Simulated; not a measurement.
# Ti(0001) with 2 thermally displaced layers, 2x2: scattering by thermal displacements, part 2 of 2

How much do lattice vibrations at 80 K scatter the electrons of Ti? Layers with random displacements are laid between perfect leads, and the resistance is followed against their length.

unnamed code; plane-wave DFT, PBE, PAW files; ballistic transport by layer matching (Landauer), zero bias; PAW set soft_1.

So far, open channels per spin nearest the Fermi level: step 2 (with 2 displaced layers) 2.66.

## 3. With 6 displaced layers

System of this step: Ti(0001) with 6 thermally displaced layers, 2x2. The cell holds 64 atoms: 64 Ti. Its edges and angles: a = 5.900 Å, b = 5.900 Å, c = 37.488 Å, α = 90.0°, β = 90.0°, γ = 120.0°. It derives from Ti. Regions: lead, 40 atoms (40 Ti); scattering region, 24 atoms (24 Ti). The structure is stacked along c, and the current runs across the ab planes.

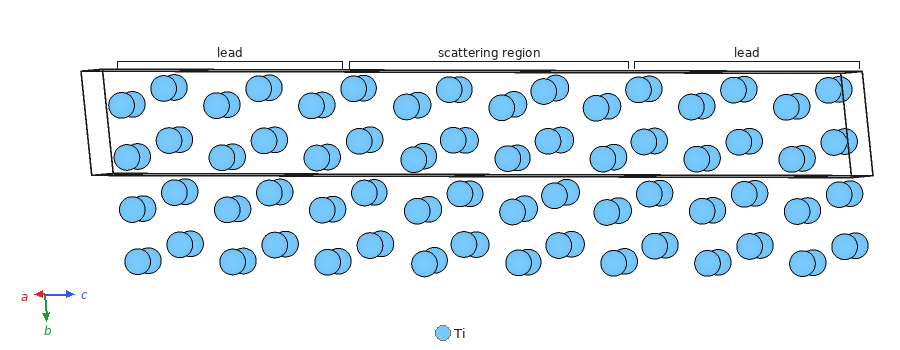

The cell of this step (titanium blue). 1×2×1 cells are drawn.

File input.yaml:

```yaml
crystal:
  lattice:
    - [5.9, 0.0, 0.0]
    - [-2.95, 5.1095498823, 0.0]
    - [0.0, 0.0, 37.488]
  atoms:
    - { symbol: Ti, position: [0.1666666667, 0.3333333333, 0.03125] }
    - { symbol: Ti, position: [0.1666666667, 0.8333333333, 0.03125] }
    - { symbol: Ti, position: [0.6666666667, 0.3333333333, 0.03125] }
    - { symbol: Ti, position: [0.6666666667, 0.8333333333, 0.03125] }
    - { symbol: Ti, position: [0.3333333333, 0.1666666667, 0.09375] }
    - { symbol: Ti, position: [0.3333333333, 0.6666666667, 0.09375] }
    - { symbol: Ti, position: [0.8333333333, 0.1666666667, 0.09375] }
    - { symbol: Ti, position: [0.8333333333, 0.6666666667, 0.09375] }
    - { symbol: Ti, position: [0.1666666667, 0.3333333333, 0.15625] }
    - { symbol: Ti, position: [0.1666666667, 0.8333333333, 0.15625] }
    - { symbol: Ti, position: [0.6666666667, 0.3333333333, 0.15625] }
    - { symbol: Ti, position: [0.6666666667, 0.8333333333, 0.15625] }
    - { symbol: Ti, position: [0.3333333333, 0.1666666667, 0.21875] }
    - { symbol: Ti, position: [0.3333333333, 0.6666666667, 0.21875] }
    - { symbol: Ti, position: [0.8333333333, 0.1666666667, 0.21875] }
    - { symbol: Ti, position: [0.8333333333, 0.6666666667, 0.21875] }
    - { symbol: Ti, position: [0.1666666667, 0.3333333333, 0.28125] }
    - { symbol: Ti, position: [0.1666666667, 0.8333333333, 0.28125] }
    - { symbol: Ti, position: [0.6666666667, 0.3333333333, 0.28125] }
    - { symbol: Ti, position: [0.6666666667, 0.8333333333, 0.28125] }
    - { symbol: Ti, position: [0.3410042252, 0.1675361246, 0.3428127946] }
    - { symbol: Ti, position: [0.3238343566, 0.6624334617, 0.3440275632] }
    - { symbol: Ti, position: [0.8242797356, 0.1647321394, 0.3435492916] }
    - { symbol: Ti, position: [0.8386577479, 0.6686519077, 0.3441979591] }
    - { symbol: Ti, position: [0.1608306021, 0.3321346221, 0.407238227] }
    - { symbol: Ti, position: [0.1728058691, 0.8216890646, 0.408158351] }
    - { symbol: Ti, position: [0.6810591031, 0.3405591684, 0.4065833551] }
    - { symbol: Ti, position: [0.6708945019, 0.8468176073, 0.4087209705] }
    - { symbol: Ti, position: [0.3538444307, 0.1788291961, 0.4692004898] }
    - { symbol: Ti, position: [0.3236349513, 0.6666254733, 0.4695775084] }
    - { symbol: Ti, position: [0.8248415729, 0.1703208906, 0.4692918574] }
    - { symbol: Ti, position: [0.8334325837, 0.6557155387, 0.467915902] }
    - { symbol: Ti, position: [0.1577617621, 0.3225146052, 0.5334425308] }
    - { symbol: Ti, position: [0.1642159811, 0.836375757, 0.5309240607] }
    - { symbol: Ti, position: [0.6854547497, 0.3455444834, 0.5320483619] }
    - { symbol: Ti, position: [0.6492586877, 0.8338145151, 0.5321118091] }
    - { symbol: Ti, position: [0.3385170541, 0.160952051, 0.5960467056] }
    - { symbol: Ti, position: [0.319698588, 0.6605486292, 0.5949286615] }
    - { symbol: Ti, position: [0.8429856322, 0.1851854782, 0.5939876347] }
    - { symbol: Ti, position: [0.8265159742, 0.6631748302, 0.5923745742] }
    - { symbol: Ti, position: [0.1593484745, 0.3391635944, 0.6569825787] }
    - { symbol: Ti, position: [0.1735457493, 0.8263544809, 0.6583791759] }
    - { symbol: Ti, position: [0.6716452257, 0.3478939996, 0.6557044591] }
    - { symbol: Ti, position: [0.6619310112, 0.8356434339, 0.6575501808] }
    - { symbol: Ti, position: [0.3333333333, 0.1666666667, 0.71875] }
    - { symbol: Ti, position: [0.3333333333, 0.6666666667, 0.71875] }
    - { symbol: Ti, position: [0.8333333333, 0.1666666667, 0.71875] }
    - { symbol: Ti, position: [0.8333333333, 0.6666666667, 0.71875] }
    - { symbol: Ti, position: [0.1666666667, 0.3333333333, 0.78125] }
    - { symbol: Ti, position: [0.1666666667, 0.8333333333, 0.78125] }
    - { symbol: Ti, position: [0.6666666667, 0.3333333333, 0.78125] }
    - { symbol: Ti, position: [0.6666666667, 0.8333333333, 0.78125] }
    - { symbol: Ti, position: [0.3333333333, 0.1666666667, 0.84375] }
    - { symbol: Ti, position: [0.3333333333, 0.6666666667, 0.84375] }
    - { symbol: Ti, position: [0.8333333333, 0.1666666667, 0.84375] }
    - { symbol: Ti, position: [0.8333333333, 0.6666666667, 0.84375] }
    - { symbol: Ti, position: [0.1666666667, 0.3333333333, 0.90625] }
    - { symbol: Ti, position: [0.1666666667, 0.8333333333, 0.90625] }
    - { symbol: Ti, position: [0.6666666667, 0.3333333333, 0.90625] }
    - { symbol: Ti, position: [0.6666666667, 0.8333333333, 0.90625] }
    - { symbol: Ti, position: [0.3333333333, 0.1666666667, 0.96875] }
    - { symbol: Ti, position: [0.3333333333, 0.6666666667, 0.96875] }
    - { symbol: Ti, position: [0.8333333333, 0.1666666667, 0.96875] }
    - { symbol: Ti, position: [0.8333333333, 0.6666666667, 0.96875] }
kpoints:
  mp_grid: { grid: [4, 4, 1] }
hamiltonian:
  xc: pbe
  pseudopotentials: { kind: paw, paw: { folder: soft_1 } }
scf:
  occupations: { method: fermi_dirac, width: 0.1 }
output:
  transmission: { leads: [[0, 8]], kmesh: [8, 8], e_range: [-0.05, 0.05], de: 0.05 }
  write_potential: true
  write_density: true
  volumetric_format: npy
```

Run with:

```console
$ dft run input.yaml --threads 4 --pin off --max-ram 15360MiB --backend cpu --events-out ev --progress --plain --runs-dir out
```

Numbers of over 12 decimals in the logs are rounded to 6 here.

Log:

```text
[...]
Crystal: 64 atoms, lattice volume = 1130.126 Å³
Basis set: ecut = 420 eV, 21905 PW (Γ)
Bands: 461, of which v1, the nominal top of the filled ones, is band 384 counted from 1 (383 counted from 0)
Symmetry: 1 space group operations
[...]
k-points: 10 of 16 (time reversal used)
[...]
SCF iter   1: F=—  HF=-159992.273382 eV  |F-HF|=—  |Δ(HF+E_count)|=         —  Δρ=5.86e-2  dr2=4.61e1  ethr=3.10e-3  ⟨swp⟩=7.3  Hψ=16513  notcnv=0
[...]
SCF iter   9: F=-159979.447904 eV  HF=-159979.447904 eV  |F-HF|=2.24e-8  |Δ(HF+E_count)|=   4.64e-8  Δρ=1.35e-6  dr2=2.99e-8  ethr=1.30e-11  ⟨swp⟩=8.8  Hψ=11682  notcnv=0
SCF 1 converged in 9 iterations: F = -159979.447904 eV  dr2 = 2.99e-8
[...]
transmission: 168 of 1598 steps passed
transmission: 327 of 1598 steps passed
[...]
transmission: 1598 of 1598 steps passed
SCF converged after 9 iterations
Free energy (F): -159979.447904 eV
[...]
Internal energy: -159976.961186 eV  (E = F + TS)
E sigma→0 (E₀):  -159978.204545 eV
Entropy (-TS):   -2.486719 eV (-38.855 meV/atom)
Fermi energy:    13.006068 eV
[...]
--- Band table (eV; the first three rows and the last of 10) ---
  k-point 0: bands = [... 380 lower, 13.5334, 13.5681, 13.5913, 13.5991, 13.6041, 13.6054, 13.6084, 13.6212, ... 73 higher]
  k-point 1: bands = [... 380 lower, 13.2491, 13.2534, 13.2608, 13.2647, 13.2733, 13.2777, 13.3095, 13.3125, ... 73 higher]
  k-point 2: bands = [... 380 lower, 12.7735, 12.7856, 12.8136, 12.8207, 12.9020, 12.9065, 12.9197, 12.9301, ... 73 higher]
  k-point 9: bands = [... 380 lower, 12.7826, 12.7915, 12.8367, 12.8612, 12.8703, 12.8892, 12.9312, 12.9376, ... 73 higher]
--- Transmission ---
  basis      : 253 plane waves across, 47 finite elements along
  points     : 34, standing for a mesh of 8 x 8
[...]
channels       : 2.656250e0 a spin
[...]
junction   : crystal 0 to crystal 0, 0.70 to 33.50 Å
    transmission   : 2.234893e0 a spin
[...]
```

Elapsed: 11 min, on 4 threads of Arm Neoverse V2, shared host; peak memory 9.4 GiB.

Numbers from this step:

| Item | Value |
| --- | --- |
| free energy | -159979.4479 eV |
| energy at zero smearing | -159978.2045 eV |
| transmission per spin nearest the Fermi level | 2.235 |
| step of the lead's potential | 1.3 meV |

Per spin. Transmission, zone mean against energy, zero at the Fermi level:

| energy (eV) | transmission, zone mean |
| --- | --- |
| -0.0500 | 1.94 |
| 0.0000 | 2.23 |
| 0.0500 | 2.34 |

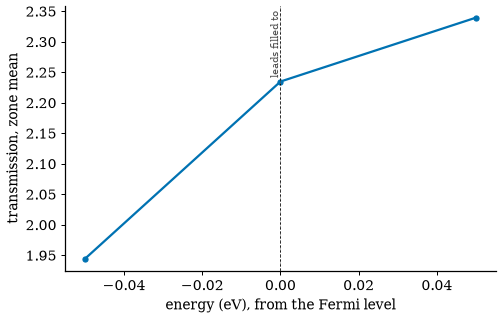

Transmission, zone mean, plotted against energy.

Over the solved energies the transmission per spin lies between 1.94 and 2.34, out of 2.71 channels of the lead on average (up to 3.22).

## 4. With 10 displaced layers

System of this step: Ti(0001) with 10 thermally displaced layers, 2x2. The cell holds 80 atoms: 80 Ti. Cell: a = 5.900 Å, b = 5.900 Å, c = 46.860 Å, α = 90.0°, β = 90.0°, γ = 120.0°. It derives from Ti. Regions: lead, 40 atoms (40 Ti); scattering region, 40 atoms (40 Ti). The structure is stacked along c, and the current runs across the ab planes.

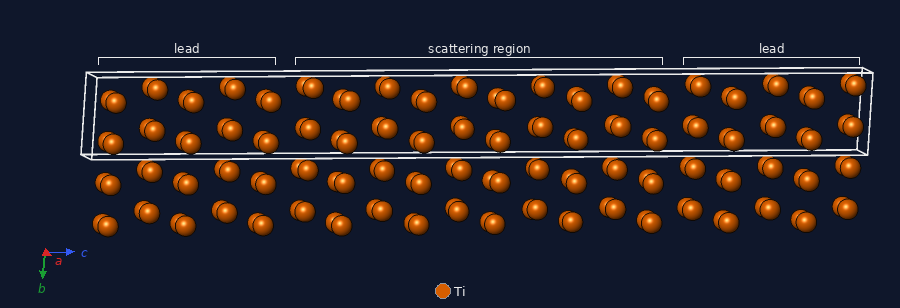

The cell of this step (titanium orange). 1×2×1 cells are drawn.

File input.yaml:

```yaml
crystal:
  lattice:
    - [5.9, 0.0, 0.0]
    - [-2.95, 5.1095498823, 0.0]
    - [0.0, 0.0, 46.86]
  atoms:
    - { symbol: Ti, position: [0.1666666667, 0.3333333333, 0.025] }
    - { symbol: Ti, position: [0.1666666667, 0.8333333333, 0.025] }
    - { symbol: Ti, position: [0.6666666667, 0.3333333333, 0.025] }
    - { symbol: Ti, position: [0.6666666667, 0.8333333333, 0.025] }
    - { symbol: Ti, position: [0.3333333333, 0.1666666667, 0.075] }
    - { symbol: Ti, position: [0.3333333333, 0.6666666667, 0.075] }
    - { symbol: Ti, position: [0.8333333333, 0.1666666667, 0.075] }
    - { symbol: Ti, position: [0.8333333333, 0.6666666667, 0.075] }
    - { symbol: Ti, position: [0.1666666667, 0.3333333333, 0.125] }
    - { symbol: Ti, position: [0.1666666667, 0.8333333333, 0.125] }
    - { symbol: Ti, position: [0.6666666667, 0.3333333333, 0.125] }
    - { symbol: Ti, position: [0.6666666667, 0.8333333333, 0.125] }
    - { symbol: Ti, position: [0.3333333333, 0.1666666667, 0.175] }
    - { symbol: Ti, position: [0.3333333333, 0.6666666667, 0.175] }
    - { symbol: Ti, position: [0.8333333333, 0.1666666667, 0.175] }
    - { symbol: Ti, position: [0.8333333333, 0.6666666667, 0.175] }
    - { symbol: Ti, position: [0.1666666667, 0.3333333333, 0.225] }
    - { symbol: Ti, position: [0.1666666667, 0.8333333333, 0.225] }
    - { symbol: Ti, position: [0.6666666667, 0.3333333333, 0.225] }
    - { symbol: Ti, position: [0.6666666667, 0.8333333333, 0.225] }
    - { symbol: Ti, position: [0.3319153218, 0.1612514958, 0.2736474785] }
    - { symbol: Ti, position: [0.3244326301, 0.6713156496, 0.2759980528] }
    - { symbol: Ti, position: [0.8270494019, 0.156730573, 0.2758803988] }
    - { symbol: Ti, position: [0.8197809264, 0.660071969, 0.2756262509] }
    - { symbol: Ti, position: [0.150431252, 0.3369066115, 0.324413458] }
    - { symbol: Ti, position: [0.1671918637, 0.8326332197, 0.3252038175] }
    - { symbol: Ti, position: [0.6687196659, 0.3263196705, 0.3264329559] }
    - { symbol: Ti, position: [0.6763837332, 0.8411364616, 0.3261746797] }
    - { symbol: Ti, position: [0.3435445272, 0.174472995, 0.3750762306] }
    - { symbol: Ti, position: [0.3212814031, 0.6654177234, 0.3742240011] }
    - { symbol: Ti, position: [0.8231332988, 0.1690569265, 0.3744266597] }
    - { symbol: Ti, position: [0.8202623061, 0.6570206359, 0.3752706789] }
    - { symbol: Ti, position: [0.1756546471, 0.3455638724, 0.4249859681] }
    - { symbol: Ti, position: [0.1814953854, 0.8463019581, 0.4261598575] }
    - { symbol: Ti, position: [0.6534038837, 0.3446966206, 0.4253424818] }
    - { symbol: Ti, position: [0.6717773973, 0.8367665715, 0.4253859825] }
    - { symbol: Ti, position: [0.3342319409, 0.1633473136, 0.4730823406] }
    - { symbol: Ti, position: [0.3287444092, 0.6592334796, 0.4760892654] }
    - { symbol: Ti, position: [0.8314065203, 0.1674386753, 0.4741432349] }
    - { symbol: Ti, position: [0.8291902744, 0.666560005, 0.4735021083] }
    - { symbol: Ti, position: [0.1685844475, 0.3323523409, 0.5238042887] }
    - { symbol: Ti, position: [0.149830943, 0.838078215, 0.5246999084] }
    - { symbol: Ti, position: [0.6613296513, 0.3311492945, 0.5268317824] }
    - { symbol: Ti, position: [0.6666683381, 0.8341344179, 0.5235003963] }
    - { symbol: Ti, position: [0.3507699861, 0.1751519094, 0.5760759254] }
    - { symbol: Ti, position: [0.337953927, 0.6751442037, 0.5753740726] }
    - { symbol: Ti, position: [0.8375407818, 0.1652591341, 0.5735136924] }
    - { symbol: Ti, position: [0.8326261513, 0.6487714981, 0.5747580415] }
    - { symbol: Ti, position: [0.1602062212, 0.323688606, 0.6256182896] }
    - { symbol: Ti, position: [0.1630420123, 0.8292930256, 0.6255242222] }
    - { symbol: Ti, position: [0.6692724835, 0.3461790952, 0.6253544166] }
    - { symbol: Ti, position: [0.6538769781, 0.8153521058, 0.623681227] }
    - { symbol: Ti, position: [0.3418040844, 0.166198663, 0.6747144892] }
    - { symbol: Ti, position: [0.3405634376, 0.6548042877, 0.6744094072] }
    - { symbol: Ti, position: [0.8322595611, 0.1720893144, 0.6743308735] }
    - { symbol: Ti, position: [0.8209978009, 0.651821696, 0.6757354953] }
    - { symbol: Ti, position: [0.1709204304, 0.3289276382, 0.7251647163] }
    - { symbol: Ti, position: [0.1541317324, 0.8289698439, 0.7263895622] }
    - { symbol: Ti, position: [0.6784372906, 0.3547003651, 0.724206174] }
    - { symbol: Ti, position: [0.6704102858, 0.8315252286, 0.7255705857] }
    - { symbol: Ti, position: [0.3333333333, 0.1666666667, 0.775] }
    - { symbol: Ti, position: [0.3333333333, 0.6666666667, 0.775] }
    - { symbol: Ti, position: [0.8333333333, 0.1666666667, 0.775] }
    - { symbol: Ti, position: [0.8333333333, 0.6666666667, 0.775] }
    - { symbol: Ti, position: [0.1666666667, 0.3333333333, 0.825] }
    - { symbol: Ti, position: [0.1666666667, 0.8333333333, 0.825] }
    - { symbol: Ti, position: [0.6666666667, 0.3333333333, 0.825] }
    - { symbol: Ti, position: [0.6666666667, 0.8333333333, 0.825] }
    - { symbol: Ti, position: [0.3333333333, 0.1666666667, 0.875] }
    - { symbol: Ti, position: [0.3333333333, 0.6666666667, 0.875] }
    - { symbol: Ti, position: [0.8333333333, 0.1666666667, 0.875] }
    - { symbol: Ti, position: [0.8333333333, 0.6666666667, 0.875] }
    - { symbol: Ti, position: [0.1666666667, 0.3333333333, 0.925] }
    - { symbol: Ti, position: [0.1666666667, 0.8333333333, 0.925] }
    - { symbol: Ti, position: [0.6666666667, 0.3333333333, 0.925] }
    - { symbol: Ti, position: [0.6666666667, 0.8333333333, 0.925] }
    - { symbol: Ti, position: [0.3333333333, 0.1666666667, 0.975] }
    - { symbol: Ti, position: [0.3333333333, 0.6666666667, 0.975] }
    - { symbol: Ti, position: [0.8333333333, 0.1666666667, 0.975] }
    - { symbol: Ti, position: [0.8333333333, 0.6666666667, 0.975] }
kpoints:
  mp_grid: { grid: [4, 4, 1] }
hamiltonian:
  xc: pbe
  pseudopotentials: { kind: paw, paw: { folder: soft_1 } }
scf:
  occupations: { method: fermi_dirac, width: 0.1 }
output:
  transmission: { leads: [[0, 8]], kmesh: [8, 8], e_range: [-0.05, 0.05], de: 0.05 }
  write_potential: true
  write_density: true
  volumetric_format: npy
```

Log:

```text
[...]
Crystal: 80 atoms, lattice volume = 1412.658 Å³
Basis set: ecut = 420 eV, 27409 PW (Γ)
Bands: 576, of which v1, the nominal top of the filled ones, is band 480 counted from 1 (479 counted from 0)
Symmetry: 1 space group operations
[...]
k-points: 10 of 16 (time reversal used)
[...]
SCF iter   1: F=—  HF=-199990.161908 eV  |F-HF|=—  |Δ(HF+E_count)|=         —  Δρ=5.86e-2  dr2=5.97e1  ethr=3.10e-3  ⟨swp⟩=9.0  Hψ=21047  notcnv=0
[...]
SCF iter   9: F=-199974.094626 eV  HF=-199974.094626 eV  |F-HF|=2.90e-8  |Δ(HF+E_count)|=   5.14e-8  Δρ=1.37e-6  dr2=3.85e-8  ethr=1.04e-11  ⟨swp⟩=8.0  Hψ=16203  notcnv=0
SCF 1 converged in 9 iterations: F = -199974.094626 eV  dr2 = 3.85e-8
[...]
transmission: 201 of 1972 steps passed
transmission: 402 of 1972 steps passed
[...]
transmission: 1972 of 1972 steps passed
SCF converged after 9 iterations
Free energy (F): -199974.094626 eV
[...]
Internal energy: -199970.961495 eV  (E = F + TS)
E sigma→0 (E₀):  -199972.528060 eV
Entropy (-TS):   -3.133131 eV (-39.164 meV/atom)
Fermi energy:    13.003654 eV
[...]
--- Band table (eV; the first three rows and the last of 10) ---
  k-point 0: bands = [... 476 lower, 13.5653, 13.5667, 13.5703, 13.5778, 13.5839, 13.5901, 13.5929, 13.6088, ... 92 higher]
  k-point 1: bands = [... 476 lower, 13.2599, 13.2645, 13.2661, 13.2728, 13.2772, 13.2839, 13.2934, 13.2970, ... 92 higher]
  k-point 2: bands = [... 476 lower, 12.7859, 12.7936, 12.8389, 12.8477, 12.8615, 12.8850, 12.8896, 12.9010, ... 92 higher]
  k-point 9: bands = [... 476 lower, 12.8022, 12.8197, 12.8353, 12.8677, 12.8788, 12.8799, 12.8929, 12.9057, ... 92 higher]
--- Transmission ---
  basis      : 253 plane waves across, 58 finite elements along
  points     : 34, standing for a mesh of 8 x 8
[...]
channels       : 2.656250e0 a spin
[...]
junction   : crystal 0 to crystal 0, 0.70 to 42.87 Å
    transmission   : 2.100124e0 a spin
[...]
```

The job ended after 17 min (4 threads; peak memory 9.3 GiB).

Numbers from this step:

* free energy: -199974.0946 eV
* energy at zero smearing: -199972.5281 eV
* Fermi energy: 13.00 eV
* transmission per spin nearest the Fermi level: 2.100
* step of the lead's potential: 3 meV

Per spin. The transmission, zone mean by energy, zero at the Fermi level:

| energy (eV) | transmission, zone mean |
| --- | --- |
| -0.0500 | 1.84 |
| 0.0000 | 2.10 |
| 0.0500 | 2.08 |

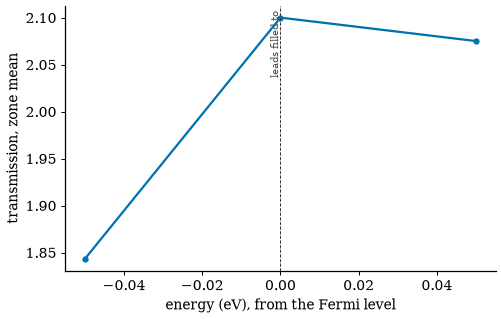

Transmission, zone mean against energy.

Over the solved energies the transmission per spin lies between 1.84 and 2.10, out of 2.71 channels of the lead on average (up to 3.22).

## 5. The fit

This step: plane-wave DFT, PBE, PAW files; ballistic transport by layer matching (Landauer), zero bias; resistivity from the slope of the area resistance; PAW set soft_1.

Numbers from this step:

* resistivity: 22.05 µΩ cm
* intercept: 0.005438 fΩ m²
* scatter about the fit: 0.02726 fΩ m²

Resistance, by row:

| run | length (Å) | T | channels N | RA (fΩ m²) |
| --- | --- | --- | --- | --- |
| n2 | 4.686 | 2.55 | 2.708 | 0.08948 |
| n6 | 14.06 | 2.173 | 2.708 | 0.354 |
| n10 | 23.43 | 2.006 | 2.708 | 0.5028 |

Area resistance against length of the displaced region:

| length of the displaced region (Å) | area resistance (fΩ m²) |
| --- | --- |
| 4.69 | 0.0895 |
| 14.06 | 0.354 |
| 23.43 | 0.503 |

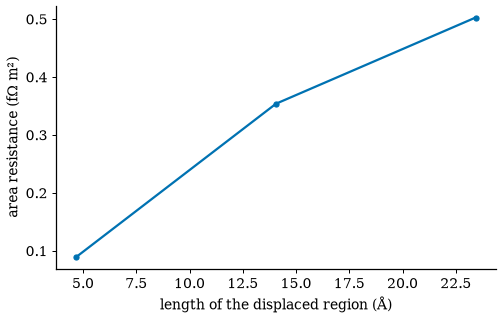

Area resistance, plotted against length of the displaced region.

The area resistance goes from 0.089 to 0.50 fΩ m² between 4.7 and 23.4 Å, a slope of 22 µΩ cm.

By hand from the end points: (0.5028 − 0.08948) fΩ m² / (23.43 − 4.69) Å = 22 µΩ cm, since 1 fΩ m² per Å is 1000 µΩ cm.

## 6. Results

| Quantity | Value |
| --- | --- |
| resistivity from the slope | 22.0 µΩ cm |
| area resistance over 4.69 Å | 0.0895 fΩ m² |
| area resistance over 14.1 Å | 0.354 fΩ m² |
| area resistance over 23.4 Å | 0.503 fΩ m² |

**Reading.** The slope gives 22 µΩ cm. The points scatter by 0.027 fΩ m² about the line, with one random draw a length in a 2x2 cell, so the slope is a rough value. The mean square of the displacements drawn is 0.73, 0.99 and 0.93 of the nominal one at the three lengths; with each resistance scaled back by that, the slope is 22 µΩ cm, the value used below. Read with a model of isotropic scattering on a spherical Fermi surface and the lead's 0.70×10¹⁵ S/m², this slope means a mean free path near 53 Å; over these lengths the model's slope is 1.10 times its bulk resistivity, which would be 20 µΩ cm. This far under the Debye temperature the model doesn't describe a real metal: frozen displacements count zero-point motion as scattering and turn electrons through all angles, while in the metal the short-wave phonons freeze out.

[Logs are printed without paths, hosts, clocks, repeated set-up lines and the standing remarks that a program may print on its own settings, such as how far it seeks lower states.]

[Hosts, paths, dates, database ids (printed as entryN), source tags and the programs' standing remarks are cut or masked in the printed files.]
